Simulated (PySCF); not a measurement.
# C5H7F3Si: a tour of settings, part 2 of 2

PySCF 2.14.0. Atoms count from 0. Earlier steps stand in the parts before.

## (5) TDDFT and polarisability: PBE0/MINI

Job settings and geometry (Å):

```
{"job": {"kind": "uv", "xc": "PBE0", "basis": "MINI", "nstates": 1, "ntriplets": 2, "tda": true}, "charge": 0, "multiplicity": 1}
F     -2.702105    -0.957593     0.727101
C     -1.872249     0.084727     0.535445
F     -1.362762     0.379523     1.745006
F     -2.663257     1.126186     0.205559
C     -0.810778    -0.169070    -0.494183
C      0.042989    -1.335273    -0.075634
C      1.320994    -1.117317     0.179170
C      1.873938     0.269690     0.036848
Si     0.409988     1.313743    -0.599917
H     -1.337790    -0.388713    -1.425795
H     -0.423273    -2.304359     0.019099
H      1.988455    -1.907766     0.488698
H      2.732089     0.263319    -0.636146
H      2.250659     0.611573     1.002581
H      0.016692     2.409644     0.278752
H      0.528812     1.730627    -1.997995
```

With the program's defaults for keys left out, this is: TDA PBE0/MINI, vertical, gas phase, core orbitals frozen in the response.

Log:

```text
coarse grid: 14656 points
cycle   1  E = -777.7701092603  dE =  1.501e+00  |g| = 6.867e-01  |ddm| = 6.122e+00
cycle   2  E = -777.8131036301  dE = -4.299e-02  |g| = 6.307e-01  |ddm| = 2.034e+00
cycle   3  E = -777.9315705324  dE = -1.185e-01  |g| = 7.625e-02  |ddm| = 9.853e-01
cycle   4  E = -777.9333467107  dE = -1.776e-03  |g| = 2.348e-02  |ddm| = 1.568e-01
cycle   5  E = -777.9335137547  dE = -1.670e-04  |g| = 6.404e-03  |ddm| = 4.073e-02
cycle   6  E = -777.9335268813  dE = -1.313e-05  |g| = 1.022e-03  |ddm| = 1.219e-02
cycle   7  E = -777.9335272480  dE = -3.666e-07  |g| = 1.293e-04  |ddm| = 2.172e-03
final grid: 140384 points
cycle   8  E = -778.0231229626  dE = -1.850e-05  |g| = 3.615e-03  |ddm| = 2.016e-02
cycle   9  E = -778.0231237852  dE = -8.226e-07  |g| = 3.361e-03  |ddm| = 1.265e-02
cycle  10  E = -778.0231275910  dE = -3.806e-06  |g| = 2.772e-04  |ddm| = 6.222e-03
cycle  11  E = -778.0231276178  dE = -2.680e-08  |g| = 4.117e-05  |ddm| = 5.845e-04
cycle  12  E = -778.0231276183  dE = -5.248e-10  |g| = 1.169e-05  |ddm| = 8.879e-05
converged SCF energy = -778.0231276183

Static polarisability (au): isotropic 51.521, principal 37.349 55.311 61.904

Singlet excitations
state   eV       nm        f      main configurations
  1   7.8892    157.2   0.02812   H-1->L 0.81, H->L 0.13

Triplet excitations (Tamm-Dancoff, eV): 4.6333 7.7723
```

It took 16 s on 1 thread of Arm Neoverse N1, shared host.

Frontier orbitals and where they lie:

| orbital | eV | atoms |
| --- | --- | --- |
| HOMO−3 | -11.14 | F3 39 %, F2 20 %, C4 11 % |
| HOMO−2 | -10.89 | F3 34 %, F0 34 %, F2 31 % |
| HOMO−1 | -10.73 | F0 39 %, C4 17 %, Si8 12 % |
| HOMO | -9.72 | C5 36 %, C6 34 %, F3 4 % |
| LUMO | -1.49 | C6 46 %, C5 42 % |
| LUMO+1 | 0.15 | Si8 62 %, C4 17 %, C7 12 % |
| LUMO+2 | 2.08 | Si8 43 %, C7 19 %, C1 9 % |

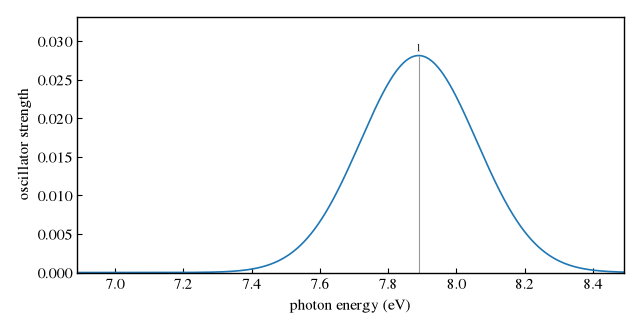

Absorption spectrum from the 1 singlet states computed; above the last one it falls off for lack of states. Lines are broadened to a width of 0.40 eV (Gaussian).

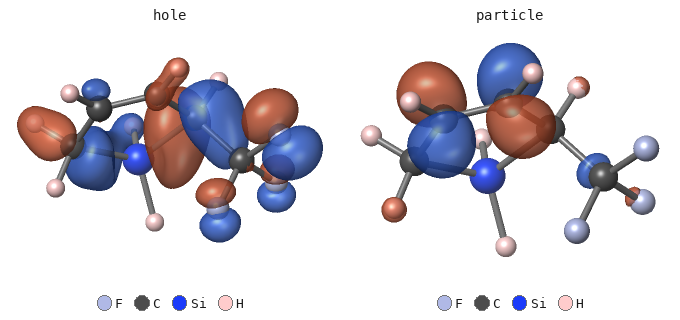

Leading natural transition orbitals of singlet state 1: the electron leaves the hole (left) for the particle orbital (right).

Further results of this job:

```
           property  computed
  dipole moment (D)      2.23
polarisability (Å³)      7.63
 HOMO–LUMO gap (eV)      8.23
      −ε(HOMO) (eV)      9.72
```

## (6) Ultraviolet spectrum: HSE06/STO-3G

The job, as its differences from that of step 5:

```diff
@@ -1,2 +1,2 @@
-{"job": {"kind": "uv", "xc": "PBE0", "basis": "MINI", "nstates": 1, "ntriplets": 2, "tda": true}, "charge": 0, "multiplicity": 1}
+{"job": {"kind": "uv", "xc": "HSE06", "basis": "STO-3G", "nstates": 3, "ntriplets": 5, "tda": false, "grid": 4}, "charge": 0, "multiplicity": 1}
 F     -2.702105    -0.957593     0.727101
```

Method: TDDFT HSE06/STO-3G, vertical, gas phase, core orbitals frozen in the response.

Log:

```text
coarse grid: 14656 points
cycle   1  E = -773.0931503905  dE =  1.329e+00  |g| = 7.473e-01  |ddm| = 5.207e+00
cycle   2  E = -773.1032655969  dE = -1.012e-02  |g| = 7.768e-01  |ddm| = 1.902e+00
cycle   3  E = -773.2725571583  dE = -1.693e-01  |g| = 5.048e-02  |ddm| = 9.583e-01
cycle   4  E = -773.2730370543  dE = -4.799e-04  |g| = 3.504e-02  |ddm| = 1.118e-01
cycle   5  E = -773.2733899643  dE = -3.529e-04  |g| = 9.410e-03  |ddm| = 5.029e-02
cycle   6  E = -773.2734162505  dE = -2.629e-05  |g| = 1.716e-03  |ddm| = 1.368e-02
cycle   7  E = -773.2734171947  dE = -9.442e-07  |g| = 2.505e-04  |ddm| = 2.643e-03
final grid: 368424 points
cycle   8  E = -773.2061457114  dE = -1.377e-05  |g| = 3.307e-03  |ddm| = 1.384e-02
cycle   9  E = -773.2061456032  dE =  1.082e-07  |g| = 3.412e-03  |ddm| = 8.869e-03
cycle  10  E = -773.2061490860  dE = -3.483e-06  |g| = 2.418e-04  |ddm| = 4.649e-03
cycle  11  E = -773.2061490912  dE = -5.182e-09  |g| = 1.108e-04  |ddm| = 4.349e-04
cycle  12  E = -773.2061491043  dE = -1.320e-08  |g| = 3.781e-05  |ddm| = 1.737e-04
cycle  13  E = -773.2061490950  dE =  9.369e-09  |g| = 4.790e-06  |ddm| = 4.992e-05
cycle  14  E = -773.2061490950  dE = -5.684e-12  |g| = 1.188e-06  |ddm| = 8.071e-06
converged SCF energy = -773.2061490950

Static polarisability (au): isotropic 38.780, principal 28.122 40.585 47.633

Singlet excitations
state   eV       nm        f      main configurations
  1   7.9551    155.9   0.08786   H->L 0.69, H-4->L 0.15, H-2->L 0.14
  2   8.3035    149.3   0.00084   H-1->L 0.96
  3   8.3835    147.9   0.01148   H-2->L 0.71, H-3->L 0.12, H-4->L 0.08

Triplet excitations (Tamm-Dancoff, eV): 4.9159 7.9684 8.2762 8.3361 8.4340
```

Run time: 32 s. Hardware: 1 thread of Arm Neoverse N1, shared host; peak memory 0.55 GiB.

In short: HOMO -4.69 eV, LUMO 3.29 eV; lowest singlet 7.96 eV.

## (7) Side by side: electronic excitations

Excitations and ground-state properties, with basis size and wall time:

| run | lowest singlet (eV) | brightest (eV) | f | gap (eV) | α (Å³) | μ (D) | functions | time |
| --- | --- | --- | --- | --- | --- | --- | --- | --- |
| PBE0/MINI | 7.89 | 7.89 | 0.028 | 8.23 | 7.63 | 2.23 | 56 | 16 s |
| HSE06/STO-3G | 7.96 | 7.96 | 0.088 | 7.97 | 5.75 | 1.75 | 56 | 32 s |

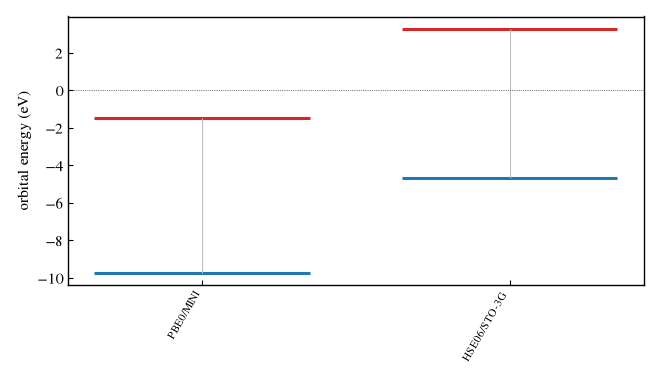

HOMO (blue) and LUMO (red) run by run.

## (8) Results

The summary covers parts 1 to 2.

| quantity | value |
| --- | --- |
| ¹³C shifts against TMS (PBE0/6-31G*) | 131.8, 128.6, 123.0, 38.8, 16.0 ppm |
| ¹H shifts against TMS (PBE0/6-31G*) | 6.22, 6.02, 4.77, 4.59, 2.86, 1.84, 1.69 ppm |
| ¹⁹F shifts against CFCl3 (PBE0/6-31G*, means over atoms taken as alike) | -79.2 ppm |
| ²⁹Si shifts against TMS (PBE0/6-31G*) | -6.3 ppm |
| surface potential, least and greatest | -0.73 V and 1.01 V |
| largest coupling of the table (B97-D/pcSseg-1) | ¹J(F,C) F0–C1, -283.0 Hz |
| lowest singlet (PBE0/MINI) | 7.89 eV (157 nm), f = 0.028 |
| lowest triplet | 4.63 eV |
| range of the lowest singlet | 7.89 to 7.96 eV |
| property runs in this session | 5, of which 1 failed and 2 gave unsound results |

What this shows: Single values in the summary come from the first run of each kind that ended normally (PBE0/6-31G*; B97-D/pcSseg-1; PBE0/MINI), which need not be the best level. A minimal basis gives no usable values, so read them as a test of settings alone. At PBE0/6-31G*: The widest tensor belongs to C6: span 186 ppm, with a paramagnetic part of -189 ppm. Of the pairs tabulated at B97-D/pcSseg-1, F0–C1 (mean over like pairs) couples most strongly (-283.0 Hz; Fermi contact -257.8 Hz). Couplings across rotatable bonds belong to this one conformer; where others are populated, the observed values are averages. Density functionals describe couplings to fluorine poorly, F–F couplings above all, so those rows are rough. The lowest singlet, at 7.89 eV, is HOMO−1→LUMO 0.81, HOMO→LUMO 0.13 and is weak. The lowest triplet lies 3.26 eV below the lowest singlet. The basis of PBE0/MINI has no diffuse functions, so Rydberg states are missing and the high states are unreliable. The lowest singlet runs from 7.89 eV (PBE0/MINI) to 7.96 eV (HSE06/STO-3G), while the orbital gap spans 7.97 to 8.23 eV. A minimal basis can't describe excited states, so its value is no measure of the functional. The lowest state need not be the same one in every run. The runs solved for a few states only, so the brightest column depends on that window. Couplings from bases without tight functions are rough.
